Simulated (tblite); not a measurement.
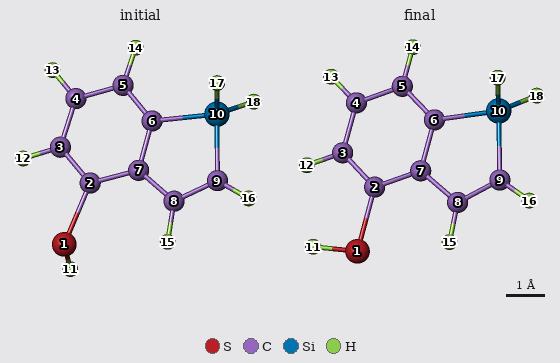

The structure of C8H8SSi before (left) and after (right) a relaxation, at one scale.

The picture is a ball-and-stick view, seen at a tilt.

These are results of GFN2-xTB geometry optimisation, gas phase (tblite), not measurements. 

> Describe what moved and what it gained.

The largest move after the best rigid fit is that of H11, 1.25 Å. Largest moves by element: H 1.25 Å, S 0.43 Å, C 0.21 Å, Si 0.15 Å. Some distances before and after: S1–H11 1.415 → 1.332 Å, C7–C8 1.407 → 1.454 Å, C9–Si10 1.841 → 1.882 Å, C8–H15 1.120 → 1.082 Å. Among the angles between lasting bonds that change: C2–S1–H11 106.7° → 95.7°, C5–C6–C7 126.1° → 119.9°, C9–Si10–H17 108.4° → 114.3°. Among other motions, torsion angles change about S1–C2 by about 80°. After 95 geometry steps the energy has fallen by 13.6 kcal/mol. Cost: 0.94 s on 1 thread of Arm Neoverse V1, with other jobs on the host.
